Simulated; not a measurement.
## From PBE to G0W0: LiF (Griceite)

Aim: the quasiparticle gap of LiF (Griceite), starting from PBE.

Calculated with an electronic-structure code; PBE, then G0W0 on it, plane waves, PAW.

**1. Set-up**

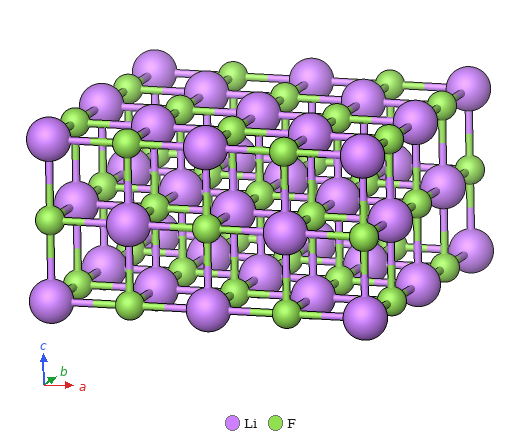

The starting structure, seen slightly off an axis (lithium purple, fluorine green). 2×2×1 cells are drawn. This picture shows the conventional cell, with its axes. Some periodic images of atoms are drawn too.

As a file:

```cif
data_structure
_symmetry_space_group_name_H-M 'P 1'
_symmetry_Int_Tables_number 1
_cell_length_a 2.8482
_cell_length_b 2.8482
_cell_length_c 2.8482
_cell_angle_alpha 60.000
_cell_angle_beta 60.000
_cell_angle_gamma 60.000
_cell_volume 16.34
loop_
_atom_site_label
_atom_site_type_symbol
_atom_site_fract_x
_atom_site_fract_y
_atom_site_fract_z
_atom_site_occupancy
Li1 Li 0.00000 0.00000 0.00000 1
F2 F 0.50000 0.50000 0.50000 1
```

The cell and positions come from the Crystallography Open Database and are kept as given unless a step says otherwise.

**2. The PBE band structure**

Levels along a band path and on the mesh show where this functional puts the band edges.

This step: DFT, PBE, plane waves, PAW; PAW set soft_1.

The input, input.yaml:

```yaml
crystal:
  lattice:
    - [0.0, 2.014, 2.014]
    - [2.014, 0.0, 2.014]
    - [2.014, 2.014, 0.0]
  atoms:
    - { symbol: Li, position: [0.0, 0.0, 0.0] }
    - { symbol: F, position: [0.5, 0.5, 0.5] }
kpoints:
  mp_grid: { grid: [10, 10, 10] }
  band_path:
    path:
      - [[0.0, 0.0, 0.0], [0.5, 0.0, 0.5], [0.625, 0.25, 0.625]]
      - [[0.375, 0.375, 0.75], [0.0, 0.0, 0.0], [0.5, 0.5, 0.5], [0.5, 0.25, 0.75], [0.5, 0.0, 0.5]]
    npoints: 10
hamiltonian:
  xc: pbe
  pseudopotentials: { kind: paw, paw: { folder: soft_1 } }
scf:
  occupations: { method: fermi_dirac, width: 0.02 }
  n_extra_bands: 4
output:
  eigenvalues: true
  write_density: true
  write_potential: true
  elf: true
  volumetric_format: npy
```

Started as:

```bash
$ dft run input.yaml --threads 3 --pin off --max-ram 92160MiB --backend cuda --events-out ev --progress --plain --runs-dir out --devices 1 --max-vram 13GiB
```

Numbers of over 12 decimals in the logs are rounded to 6 here.

The program printed:

```text
scf.n_extra_bands = 4 over 5 filled bands (N_el = 10.0): the run solves 9 bands
GPUs: using 1 of 1 available (devices: 1).
Engine: dft, x86_64-unknown-linux-gnu
Pseudopotentials: kind: paw
Pseudopotential: Li, paw, valence charge 3, recommended cutoff 420 eV (normal), soft_1/Li.paw
Pseudopotential: F, paw, valence charge 7, recommended cutoff 420 eV (normal), soft_1/F.paw
Functional definition: PBE
  parameter kappa = 0.804
  parameter beta = 0.066725
  exchange = pbe_x(kappa = kappa, mu = beta*pi^2/3)
  correlation = pbe_c(beta = beta)
device memory: the entry about to start is reckoned to put 0.9 GiB on a device that reports 58.7 GiB free (of which the cap on the GPU budget leaves the run 13.0 GiB)
GPU FFT provider: cuFFT
GPU libraries: cuBLAS 13.8.2, cuFFT 12.4.0, cuSOLVER 12.3.4
Crystal: 2 atoms, lattice volume = 16.338 Å³
Basis set: ecut = 420 eV, 331 PW (Γ)
Bands: 9, of which v1, the nominal top of the filled ones, is band 5 counted from 1 (4 counted from 0)
Symmetry: 48 space group operations
Space group: Fm-3m (ITA 225), of the structure as read, at distance tolerance 2.5e-5 Å
k-points: 47 of 1000
Non-local potential: Li, projectors of the file, l = 0: 3, l = 1: 2, l = 2: 1
Non-local potential: F, projectors of the file, l = 0: 2, l = 1: 2, l = 2: 1
PAW form: soft (Blöchl's): semilocal exchange-correlation on the pseudo side does not see the compensation charge
PAW one-centre angular grid: Li, 110 points (default); XC on 96 Gauss nodes
PAW one-centre angular grid: F, 110 points (default); XC on 64 Gauss nodes
Initial density: superposition of atomic densities (chi_scale 0.1, normalization cell, long waves kept (reshape's long-wave potential 0.00 eV rms))
Initial wavefunctions: pseudopotential atomic-orbital guess
GPU buffer pool allocated for 8000 grid points (all kernels)
GPU transforms: local potential and band sums: pruned to the plane-wave sphere, on 18×20×20
Functional: x = pbe(κ = 0.804, μ = 0.219515), c = pbe(β = 0.066725)
SCF iter   1: F=—  HF=-1016.037690 eV  |F-HF|=—  |Δ(HF+E_count)|=         —  Δρ=5.95e-2  dr2=3.05e-1  ethr=3.10e-3  ⟨swp⟩=4.7  Hψ=2647  notcnv=0
preconditioner: auto → none  [insulator: Δε(μ)=8.253 eV  Ē_g=21.871 eV  σ=0.020 eV  W_gap=1.00  n_scr=0 (ndim 8)  ℏωp=26.0 eV  f_vac=0.000  D(μ)=0.00/eV (n_scr^D=0)  ε∞_Penn≈2.4]
SCF iter   2: F=—  HF=-1016.139246 eV  |F-HF|=—  |Δ(HF+E_count)|=   1.02e-1  Δρ=3.22e-2  dr2=8.40e-2  ethr=3.05e-3  ⟨swp⟩=2.0  Hψ=987  notcnv=0
SCF iter   3: F=—  HF=-1016.174665 eV  |F-HF|=—  |Δ(HF+E_count)|=   3.54e-2  Δρ=1.64e-2  dr2=2.14e-2  ethr=8.40e-4  ⟨swp⟩=2.0  Hψ=785  notcnv=0
SCF iter   4: F=—  HF=-1016.173114 eV  |F-HF|=—  |Δ(HF+E_count)|=   1.55e-3  Δρ=1.37e-3  dr2=1.27e-4  ethr=2.14e-4  ⟨swp⟩=2.7  Hψ=751  notcnv=0
SCF iter   5: F=—  HF=-1016.173280 eV  |F-HF|=—  |Δ(HF+E_count)|=   1.66e-4  Δρ=2.68e-4  dr2=7.88e-6  ethr=1.27e-6  ⟨swp⟩=2.3  Hψ=794  notcnv=0
SCF iter   6: F=—  HF=-1016.173307 eV  |F-HF|=—  |Δ(HF+E_count)|=   2.66e-5  Δρ=1.21e-5  dr2=1.35e-8  ethr=1.00e-9  ⟨swp⟩=1.7  Hψ=1237  notcnv=0
SCF iter   7: F=-1016.173307 eV  HF=-1016.173307 eV  |F-HF|=5.19e-10  |Δ(HF+E_count)|=   2.06e-8  Δρ=1.94e-6  dr2=2.00e-10  ethr=1.35e-10  ⟨swp⟩=1.0  Hψ=1269  notcnv=0
SCF 1 converged in 7 iterations: F = -1016.173307 eV  dr2 = 2.00e-10
  greatest PAW one-centre occupation: 1.000 electrons in one spin orbital (limit 2), on the Li atom at site 0 (counted from 0), in its partial waves of l = 0
device memory: the entry about to start is reckoned to put 0.5 GiB on a device that reports 58.7 GiB free (of which the cap on the GPU budget leaves the run 13.0 GiB)
NSCF: frozen V_eff on 62 k-points, pencils in batches of 32, up to order 44
SCF converged after 7 iterations
Free energy (F): -1016.173307 eV
Harris-Foulkes:  -1016.173307 eV  (|F-HF|=5.19e-10)
Internal energy: -1016.173307 eV  (E = F + TS)
E sigma→0 (E₀):  -1016.173307 eV
Fermi energy:    5.540077 eV
--- Per-component energies (eV) ---
  E_band       = -118.047235
  E_kinetic    = 216.241074
  E_local      = -653.589067  (includes V_loc(G=0)·N_el)
  E_nonlocal   = 67.725506
  E_hartree    = 227.143303
  E_xc         = -87.225473
  E_vxc        = -111.959341  (∫ρ·V_xc dr)
  E_paw        = -229.339990  (= ΣΔE_a)
  E_vpaw       = -90.753159  (= ΣTr[D̂ρ^β])
  E_aug_tail   = 0.001026  (compensation charges beyond the density's cutoff)
  E_ewald      = -557.129686
  E_smearing   = -0.000000  (= −TS)
  E_closure    = 0.000000  (closes the sum)
  Σ components = -1016.173307   (vs F -1016.173307, Δ=0.00e0)
--- Band table (eV; the first three rows and the last of 47) ---
  k-point 0: bands = ["-39.9287", "-19.0021", "0.9617", "0.9617", "0.9617", "10.0567", "24.9216", "24.9216", "24.9216"]
  k-point 1: bands = ["-39.9231", "-18.9636", "0.6743", "0.9391", "0.9391", "10.3498", "22.2499", "23.6753", "23.6753"]
  k-point 2: bands = ["-39.9085", "-18.8603", "-0.0146", "0.8812", "0.8812", "11.0035", "19.7882", "22.1886", "22.1886"]
  k-point 46: bands = ["-39.8544", "-18.3310", "-1.4071", "-0.7933", "0.1487", "15.9078", "16.2295", "18.4145", "20.3178"]
```

It took 7.1 s on 1 × NVIDIA H100 80GB HBM3 (shared by 6 runs) with 3 threads of AMD EPYC 7R13 (Zen 3), shared host; peak memory 0.89 GiB.

Numbers from this step:

| Item | Value |
| --- | --- |
| filled bands | 5 |
| gap | 9.094 eV |
| valence top at | k = (0.075, 0.075, 0.150) |
| conduction bottom at | Γ |
| least direct gap | 9.095 eV |

Over mesh and path the gap is 9.094 eV, from k = (0.075, 0.075, 0.150) to k = Γ. The least direct gap found is 9.095 eV, at k = Γ.

The electronic bands at the labelled points (eV, zero at the top of the highest nominally filled band; v1 is the highest filled band, c1 the lowest empty one):

```
    point      v4     v3     v2     v1     c1     c2     c3     c4
        Γ  -19.96   0.00   0.00   0.00   9.09  23.96  23.96  23.96
        X  -19.27  -3.00  -1.00  -1.00  14.82  16.49  17.47  20.24
        U  -19.31  -2.49  -1.56  -0.73  14.50  14.92  18.44  19.67
jump to K  -19.31  -2.49  -1.56  -0.73  14.50  14.92  18.44  19.67
        Γ  -19.96   0.00   0.00   0.00   9.09  23.96  23.96  23.96
        L  -19.53  -2.51  -0.23  -0.23  10.80  16.75  18.91  18.91
        W  -19.30  -2.07  -2.07  -0.79  15.07  15.07  17.45  19.27
        X  -19.27  -3.00  -1.00  -1.00  14.82  16.49  17.47  20.24
```

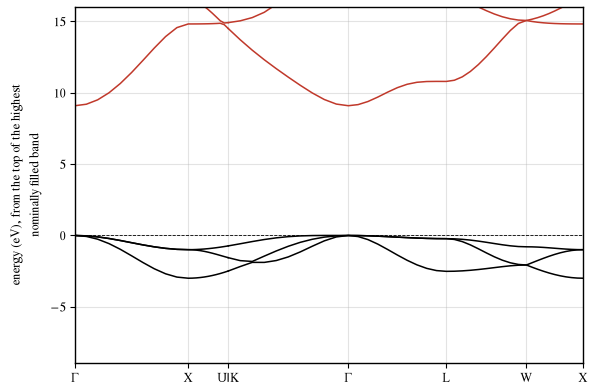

Electronic bands along the path; lines of filled and empty bands in two colours.

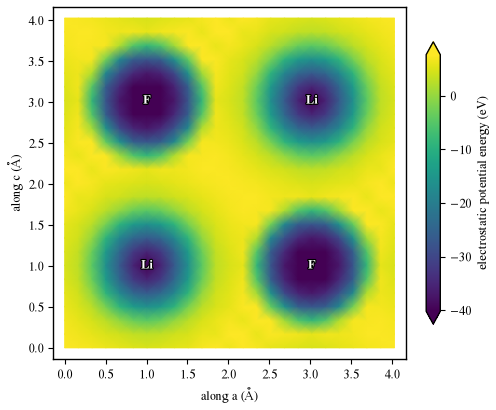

Electrostatic potential energy in the ac plane of the conventional cell at fractional y = 0.000, with atoms of Li and F within 0.2 Å of it. With pseudopotentials it is smooth inside the atoms' cores, unlike the true potential. The map starts off the cell's origin, so that atoms lie inside it.

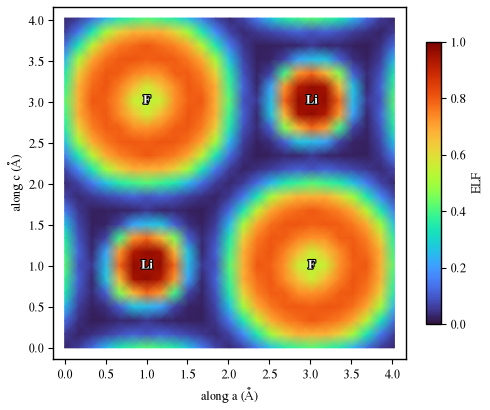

ELF in the ac plane of the conventional cell at fractional y = 0.000, with atoms of Li and F within 0.2 Å of it. It is the smooth field of the valence electrons, not physical close to the nuclei. The map starts off the cell's origin, so that atoms lie inside it.

(Continued in part 2 of 2.)

[Paths, hosts, dates, memory and timing lines, banners, echoed tables and standing remarks are left out of the program output.]

[Logs are printed without paths, hosts, clocks, repeated set-up lines and the standing remarks that a program may print on its own settings, such as how far it seeks lower states.]

[Runs of the session that timed out or met a known fault of the program may be left out.]

[Cells called generated may have been cut or substituted from an entry of the Crystallography Open Database or the Materials Project.]

[Hosts, paths, dates, database ids (printed as entryN), source tags and the programs' standing remarks are cut or masked in the printed files.]

[Where an RPA ε∞ is given, it is that of the G0W0 mesh and is not shown converged in it. Names of k-points follow the symmetry that the program found, which can be lower than the space group named. Band edges on a path are those of the sampled points; other points can move an edge, and change direct to indirect where valleys lie close.]

[Hybrid gaps are those of their k-mesh and are not shown converged in it.]
